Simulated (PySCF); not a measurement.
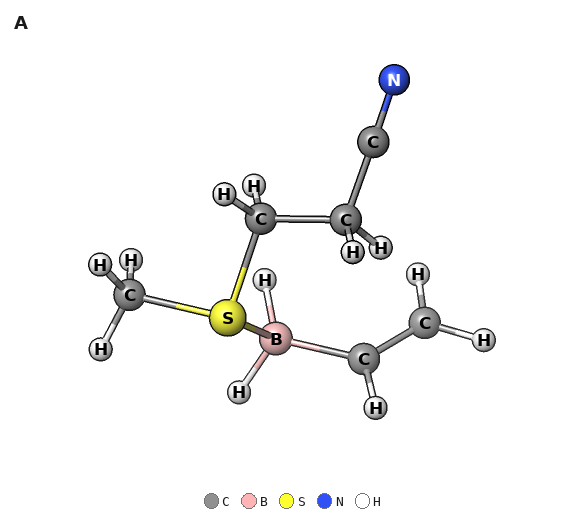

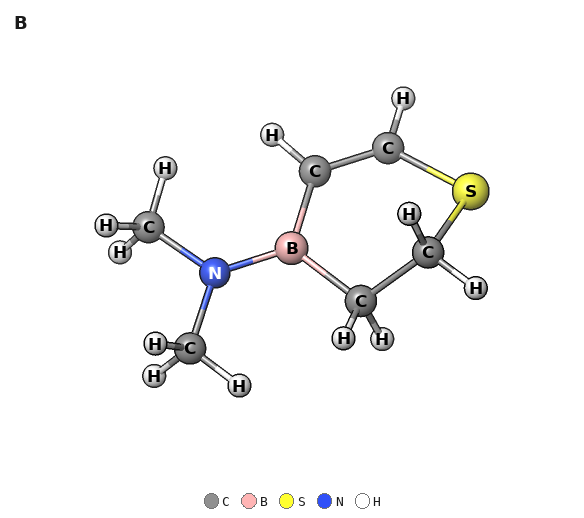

2 stationary structures of one formula. Geometries: GFN2-xTB. Electronic energies: PBE0/pcSseg-1 (PySCF 2.14.0), without zero-point energy. No frequency run is at hand to confirm each as a minimum. Each is one conformer, not always the lowest.

### How are they related?

They are constitutional isomers of C6H12BNS: A `C=C[BH2-][S@+](C)CCC#N`, B `CN(C)B1C=CSCC1`.

### Rank them by energy, lowest first.

B is lowest; A lies 246.9 kJ/mol above it.

The geometry is semi-empirical. Around B such bond lengths and angles can be off by a tenth of an ångström or more and by several degrees, and values that hang on the shape move with them.

Time and hardware: two timed runs behind this (PBE0/pcSseg-1 NMR shielding; inputs of 21 atoms) needed 80 s of wall time each, on one thread of Arm Neoverse N1. The hosts were shared with other jobs.
